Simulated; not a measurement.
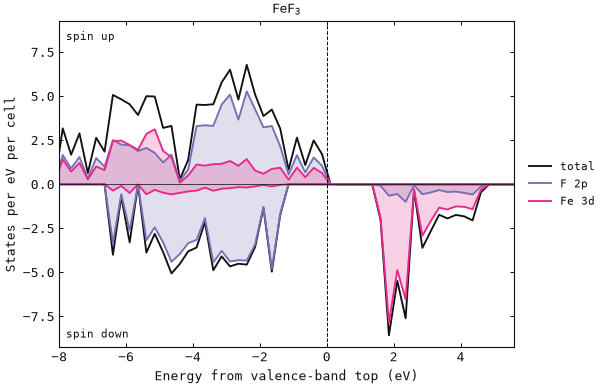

What does this figure show?

Density of states of FeF₃, space group P1, 8 atoms in the cell, a distorted cell. Level of theory: DFT with r2SCAN, PAW plane waves, spin-polarised, 4×4×5 k mesh, 500 eV cutoff, Fermi-Dirac smearing of 0.1 eV. Energies are counted from the top of the valence band. The partial curves are projected on Löwdin-orthogonalised atomic shells. Spin-down states are drawn negative.

There is a gap; over the k points computed it is 1.59 eV. By projected weight, the top eV of the valence band is F 2p (60 %) and Fe 3d (35 %); the bottom eV of the conduction band is Fe 3d (90 %). The gap is of charge-transfer type, from anion p to metal d states. The two spin channels differ: the cell has a net moment of 10.0 μB, with spin up in the majority. Over the range shown, the centre of the Fe 3d weight lies 1.5 eV below the valence-band top, and about 55 % of the shell is filled. The centres of the two spins are 6.1 eV apart (the exchange splitting).

Gaps of Fe, Co and Ni magnets come out somewhat low on these PAW datasets. This magnetic state lies 42 meV an atom above the lowest one found.

Timing: the run behind this (8 atoms in its input) took 3.8 min on one thread (processor not recorded). The program was a development build.
